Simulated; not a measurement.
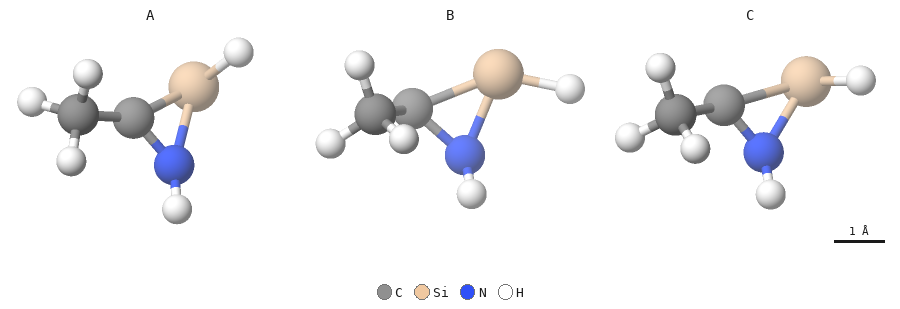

3 geometries from one relaxation of C₂H₅NSi, in shuffled order. Style: ball-and-stick. Shown at a tilt.

These are results of RKS PBE0-D4/def2-TZVP, not measurements. Set-up: force threshold 0.005 eV/Å; at most 200 steps.

Question: Order the frames from highest to lowest energy.

Answer: B, C, A. They are steps 0, 6, 21, at +248.7 kJ/mol, +44.8 kJ/mol relative to the last. The largest move after the best rigid fit is that of an H atom, 0.98 Å. By element the largest moves are H 0.98 Å, Si 0.87 Å, C 0.58 Å, N 0.42 Å. Near-neighbour distances that change, for instance: N–Si 1.757 → 1.961 Å, C–N 1.421 → 1.269 Å, H–Si 1.465 → 1.538 Å, C–Si 1.868 → 1.912 Å. Bond angles that change, for instance: C–Si–H 145.6° → 92.3°, Si–N–H 130.4° → 163.9°, C–C–Si 124.0° → 157.4°. Over 20 accepted moves (21 points after the start) the energy falls by 248.7 kJ/mol. The largest force component goes from 1.3 to 0.0037 eV/Å. The line search rejected the trial step at point 15 of the run, counted from 0. Cost: 85 s on 2 threads of Arm Neoverse V1, on a shared host.
